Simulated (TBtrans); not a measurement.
# Transmission: five Ti atoms in a Ru chain

The transmission of five Ti atoms in a Ru chain, at zero bias (PBE in SIESTA and TBtrans, DZP basis). The grey steps count the channels that the perfect lead has open at each energy, the most that could pass. The atoms stand where they were built, without relaxation. Both spins are treated alike.

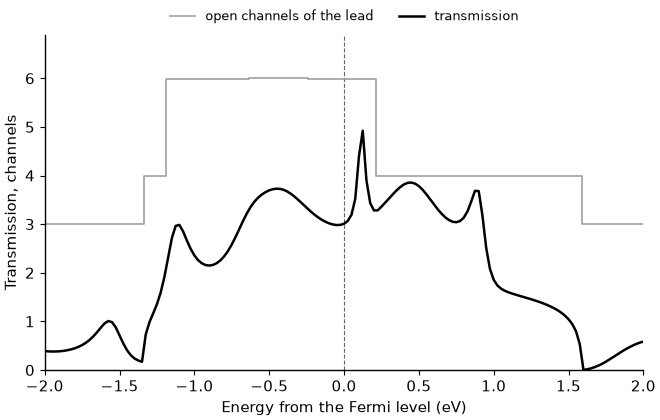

At the Fermi level the lead offers six channels for each spin, of which 3.01 get through. That makes a conductance of 3.01 G₀ (G₀ = 2e²/h) at low temperature; averaged over the energies that count at 300 K it is 3.11 G₀. The leads are straight, evenly spaced chains, which a free chain of such atoms needn't be.

Unless a measurement is named, the values are calculated.

Cost of the run (TBtrans, transmission, PBE, Ti5Ru12, 17 atoms, k-mesh 1×1×2, basis DZP, transverse mesh 1×1): 4.5 s of wall time on 2 MPI ranks of Arm Neoverse V2, shared host. The earlier runs whose files it reads are not counted.
